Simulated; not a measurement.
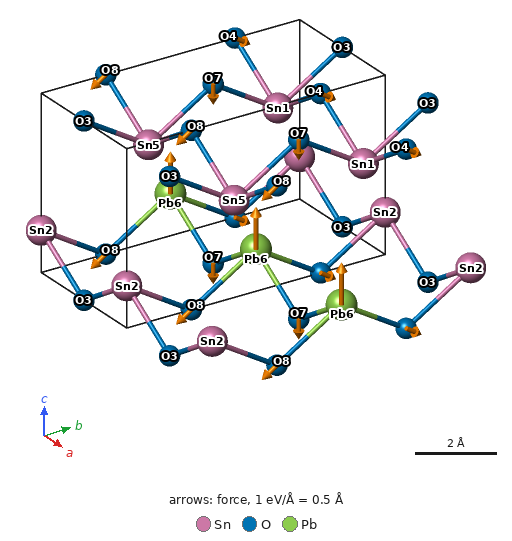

Starting geometry of solid Sn₃PbO₄ (built on the litharge host type) with the computed forces as orange arrows. A ball-and-stick model of the cell of the calculation, repeated 2 × 1 × 1 with one cell outlined, seen from a free direction.

Computed with DFT, PBE-D3(BJ), plane waves, PAW.

The input:
```yaml
crystal:
  lattice:
    - [3.83189695, 0.0, 0.0]
    - [0.0, 7.66379389, 0.0]
    - [0.0, 0.0, 4.9102372]
  atoms:
    - { symbol: Sn, position: [0.5, 0.75, 0.76462614] }
    - { symbol: Sn, position: [0.0, 0.0, 0.23537386] }
    - { symbol: O, position: [0.5, 0.0, 0.0] }
    - { symbol: O, position: [0.0, 0.75, 0.0] }
    - { symbol: Sn, position: [0.5, 0.25, 0.76462614] }
    - { symbol: Pb, position: [0.0, 0.5, 0.23537386] }
    - { symbol: O, position: [0.5, 0.5, 0.0] }
    - { symbol: O, position: [0.0, 0.25, 0.0] }
kpoints:
  mp_grid: { grid: [6, 4, 6] }
hamiltonian:
  xc: pbe
  dispersion: d3bj
scf:
  occupations: { method: fermi_dirac, width: 0.02 }
relax:
  f_tol: 0.005
  cell: {}
```

Run as
```bash
dft run input.yaml --threads 2 --pin off --max-ram 29491MiB --backend cpu --events-out ev --progress --plain --runs-dir out
```

Is this structure relaxed? If not, where do the atoms go?

Answer. It isn't relaxed: the largest force vector, on Pb6, is 2.31 eV/Å. The atoms end up moving mostly along the starting forces (cosine between the two patterns 0.98). The energy falls by 0.275 eV per cell of the calculation in 7 accepted moves (10 points after the start). Largest force component: 2.3 eV/Å at the start, 0.00099 eV/Å at the end. The pressure goes from 3.59 to 0.00 GPa. The line search rejected the trial step at point 2 of the run, counted from 0. At 2 points the geometry stayed and the basis and grid were re-selected for the new cell (energy shift of 5.0 meV per cell of the calculation at most each time). The largest move relative to the cell is that of Pb6, 0.13 Å along +c. By element the largest moves are Pb 0.13 Å, O 0.08 Å, Sn 0.02 Å. Cell: a 3.832 → 3.888 Å (+1.5 %), b 7.664 → 7.742 Å (+1.0 %), c 4.910 → 4.835 Å (−1.5 %). Volume +0.9 %. Near-neighbour distances that change, for instance: O4–Pb6 2.238 → 2.398 Å, Pb6–O7 2.238 → 2.355 Å, Sn2–O4 2.238 → 2.205 Å, Sn2–O3 2.238 → 2.255 Å. Among the angles between lasting bonds that change: O7–Pb6–O7 117.8° → 111.3°, Pb6–O7–Pb6 117.8° → 111.3°, Sn1–O7–Sn5 117.8° → 122.3°. The space group stays Pmm2 (No. 25). Cost: 2.1 min on 2 threads of AMD EPYC 7R13 Processor (Zen 3), on a shared host, peak memory 0.69 GiB.
